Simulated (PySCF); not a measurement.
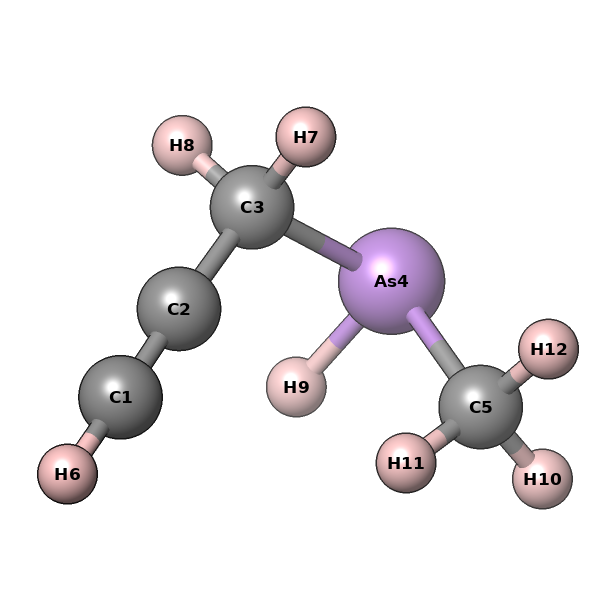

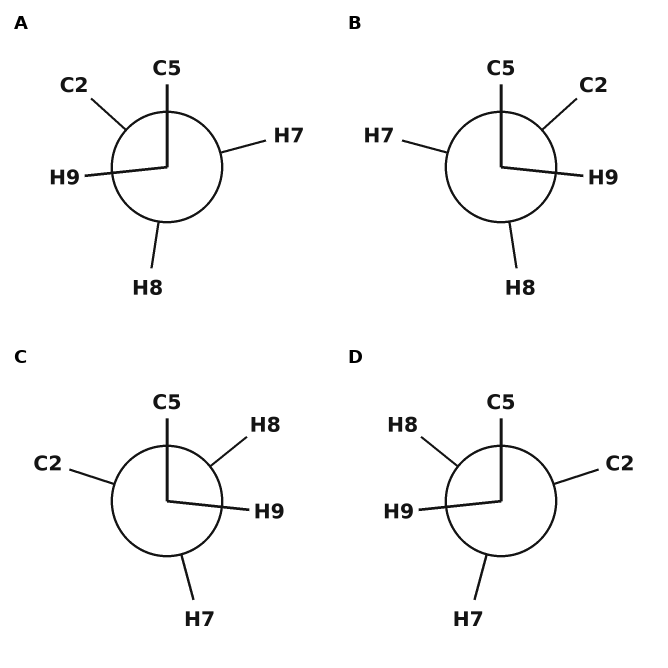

Atoms fade into the background with distance from the viewer. Bonds that would overlap in a projection are set slightly apart. The computed structure is the end point of a PBE0-D3(BJ)/def2-SVP optimisation. No frequency run is at hand to confirm it as a minimum.

Question: Which Newman projection shows the view along As4–C3, with As4 in front?

Answer: A. The torsion angle C5–As4–C3–C2 is −48°, synclinal (gauche).

Time and hardware: the PBE0-D3(BJ)/def2-SVP geometry optimisation behind this took 30 s (wall time) on one thread of Arm Neoverse V2. Shared host.
